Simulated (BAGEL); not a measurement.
**triplet SOF2 at 3 levels**

Aim: a comparison of 3 runs (UHF/3-21G, ROHF/6-31G*, UHF/6-31G*) of triplet SOF2. 

The calculation is run with BAGEL 1.2.2.

16 further runs of the same task are left out: 1 that didn't finish, 15 set aside as unsound or not needed.

## 1. The molecule

SOF2: 4 atoms, total charge 0, spin state triplet. As SMILES of the parent species, `O=S(F)F`. The coordinates come from a PBE0-D4/def2-TZVP relaxation. That shape belongs to the parent species and isn't relaxed for this state.

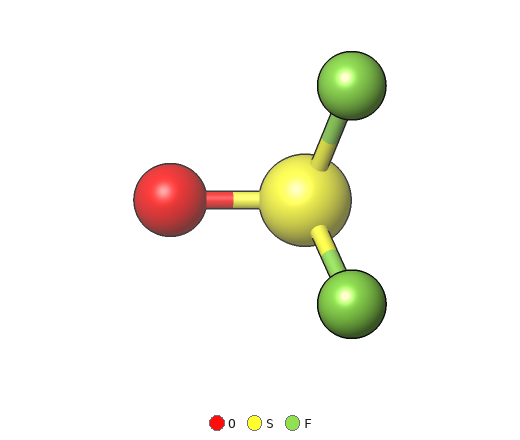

Viewed from a chosen angle; oxygen red, sulfur yellow, fluorine green.

## 2. A single-point energy at UHF/3-21G (density fitting with qzvpp-jkfit) (run 1)

The input, input.json:

```json
{ "bagel" : [

{
  "title" : "molecule",
  "basis" : "3-21g",
  "df_basis" : "qzvpp-jkfit",
  "angstrom" : "true",
  "geometry" : [
    { "atom" : "O", "xyz" : [       0.932400,       0.066600,      -1.017800 ] },
    { "atom" : "S", "xyz" : [      -0.151300,      -0.426200,      -0.245700 ] },
    { "atom" : "F", "xyz" : [      -1.124400,       0.804200,       0.000400 ] },
    { "atom" : "F", "xyz" : [       0.343300,      -0.444600,       1.263100 ] }
  ]
},

{
  "title" : "uhf",
  "nopen" : 2
},

{
  "title" : "print",
  "file" : "orbitals.molden",
  "orbitals" : "true"
}

]}
```

The run is started by

```console
BAGEL_NUM_THREADS=1 BAGEL input.json > input.out
```

The program printed:

```text
* using 1 threads per process

  ===============================================================
  ===============================================================

  *** Geometry ***

  { "atom" : "O", "xyz" : [      1.761981,      0.125856,     -1.923363 ] },
  { "atom" : "S", "xyz" : [     -0.285916,     -0.805401,     -0.464306 ] },
  { "atom" : "F", "xyz" : [     -2.124808,      1.519718,      0.000756 ] },
  { "atom" : "F", "xyz" : [      0.648743,     -0.840172,      2.386913 ] },

  Number of auxiliary basis functions:      359

  Since a DF basis is specified, we compute 2- and 3-index integrals:
    o Being stored without compression. Storage requirement is 0.005 GB

  Number of basis functions:       40
  Number of electrons      :       42

    * METHOD: MOLECULE                             0.06

  *** Open-shell HF ***

  === Nuclear Repulsion ===
   193.9295171332

      * DIIS with orbital gradients will be used.

  === UHF iteration (3-21g) ===
      0       -667.18755437          0.06887608           0.02
      1       -667.34854118          0.04513087           0.02
      2       -667.40186562          0.02813173           0.02
[... 27 lines of this table left out ...]
     30       -667.45055781          0.00000001           0.02
    * SCF iteration converged.

    * S^2 (UHF) is 2.0447

    * Permanent dipole moment:
           (    0.085459,     0.432318,     0.328213) a.u.

    * METHOD: UHF                                  0.68

    * METHOD: PRINT                                0.00

  ===============================================================
```

Wall time 1 s (1 thread of Intel Xeon 6975P-C (Granite Rapids), shared host).

## 3. The energy at ROHF/6-31G(d) (density fitting with qzvpp-jkfit, spherical functions) (run 2)

The input, calc.json:

```json
{ "bagel": [

{
  "title": "molecule",
  "basis": "6-31gs.json",
  "df_basis": "qzvpp-jkfit",
  "angstrom": true,
  "geometry": [
    { "atom": "O", "xyz": [       0.932400,       0.066600,      -1.017800 ] },
    { "atom": "S", "xyz": [      -0.151300,      -0.426200,      -0.245700 ] },
    { "atom": "F", "xyz": [      -1.124400,       0.804200,       0.000400 ] },
    { "atom": "F", "xyz": [       0.343300,      -0.444600,       1.263100 ] }
  ]
},

{ "title": "rohf", "nopen": 2 },

{ "title": "print", "file": "orbitals.molden", "orbitals": true }

]}
```

The basis set 6-31G* is read from a file made from the Basis Set Exchange's data (not shown).

The run is started by

```console
BAGEL_NUM_THREADS=1 BAGEL calc.json > calc.out
```

The program printed:

```text
* using 1 threads per process

  ===============================================================
  ===============================================================

  *** Geometry ***

  { "atom" : "O", "xyz" : [      1.761981,      0.125856,     -1.923363 ] },
  { "atom" : "S", "xyz" : [     -0.285916,     -0.805401,     -0.464306 ] },
  { "atom" : "F", "xyz" : [     -2.124808,      1.519718,      0.000756 ] },
  { "atom" : "F", "xyz" : [      0.648743,     -0.840172,      2.386913 ] },

  Number of auxiliary basis functions:      359

  Since a DF basis is specified, we compute 2- and 3-index integrals:
    o Being stored without compression. Storage requirement is 0.010 GB

  Number of basis functions:       60
  Number of electrons      :       42

    * METHOD: MOLECULE                             0.08

  *** Open-shell HF ***

  === Nuclear Repulsion ===
   193.9295171332

      * DIIS with orbital gradients will be used.

  === ROHF iteration (6-31gs.json) ===
      0       -670.64285012          0.06316885           0.04
      1       -670.78186833          0.04964078           0.03
      2       -670.85872413          0.03639441           0.03
[... 43 lines of this table left out ...]
     46       -670.96516837          0.00000001           0.03
    * SCF iteration converged.

    * S^2 (ROHF) is 2.0000

    * Permanent dipole moment:
           (    0.012504,     0.244301,     0.227093) a.u.

    * METHOD: ROHF                                 1.63

    * METHOD: PRINT                                0.00

  ===============================================================
```

It took 2 s on 1 thread of Intel Xeon 6975P-C (Granite Rapids), shared host.

## 4. The energy at UHF/6-31G(d) (density fitting with qzvpp-jkfit, spherical functions) (run 3)

Changes to input.json since step 2:

```diff
@@ -4,3 +4,3 @@
   "title" : "molecule",
-  "basis" : "3-21g",
+  "basis" : "6-31gs.json",
   "df_basis" : "qzvpp-jkfit",
```

The basis set 6-31G* is read from a file made from the Basis Set Exchange's data (not shown).

The run is started by

```console
BAGEL_NUM_THREADS=1 BAGEL input.json > input.out
```

The program printed:

```text
* using 1 threads per process

  ===============================================================
  ===============================================================

  *** Geometry ***

  { "atom" : "O", "xyz" : [      1.761981,      0.125856,     -1.923363 ] },
  { "atom" : "S", "xyz" : [     -0.285916,     -0.805401,     -0.464306 ] },
  { "atom" : "F", "xyz" : [     -2.124808,      1.519718,      0.000756 ] },
  { "atom" : "F", "xyz" : [      0.648743,     -0.840172,      2.386913 ] },

  Number of auxiliary basis functions:      359

  Since a DF basis is specified, we compute 2- and 3-index integrals:
    o Being stored without compression. Storage requirement is 0.010 GB

  Number of basis functions:       60
  Number of electrons      :       42

    * METHOD: MOLECULE                             0.08

  *** Open-shell HF ***

  === Nuclear Repulsion ===
   193.9295171332

      * DIIS with orbital gradients will be used.

  === UHF iteration (6-31gs.json) ===
      0       -670.64285012          0.06316885           0.03
      1       -670.80018890          0.04856261           0.03
      2       -670.88364815          0.03430882           0.03
[... 27 lines of this table left out ...]
     30       -670.98007071          0.00000001           0.03
    * SCF iteration converged.

    * S^2 (UHF) is 2.0517

    * Permanent dipole moment:
           (    0.127325,     0.309967,     0.158614) a.u.

    * METHOD: UHF                                  1.08

    * METHOD: PRINT                                0.00

  ===============================================================
```

Wall time 1.4 s (1 thread of Intel Xeon 6975P-C (Granite Rapids), shared host).

## 5. The series

```csv
run,level,energy (Eh),dipole moment (D),⟨S²⟩,wall time
1,UHF/3-21G (density fitting with qzvpp-jkfit),-667.450558,1.40,2.045,1 s
2,"ROHF/6-31G* (density fitting with qzvpp-jkfit, spherical functions)",-670.965168,0.85,2.000,2 s
3,"UHF/6-31G* (density fitting with qzvpp-jkfit, spherical functions)",-670.980071,0.94,2.052,1.4 s
```

## 6. Outcome

| quantity | value |
| --- | --- |
| run 3: total energy | -670.98007 Eh |
| run 3: dipole moment | 0.94 D |
| run 3: ⟨S²⟩ | 2.052 |

What this shows: The dipole moment (its size) runs from 0.85 D (ROHF/6-31G*) to 1.40 D (UHF/3-21G). The two ends differ in method and basis. All runs together took 4.4 s, the longest 2 s.
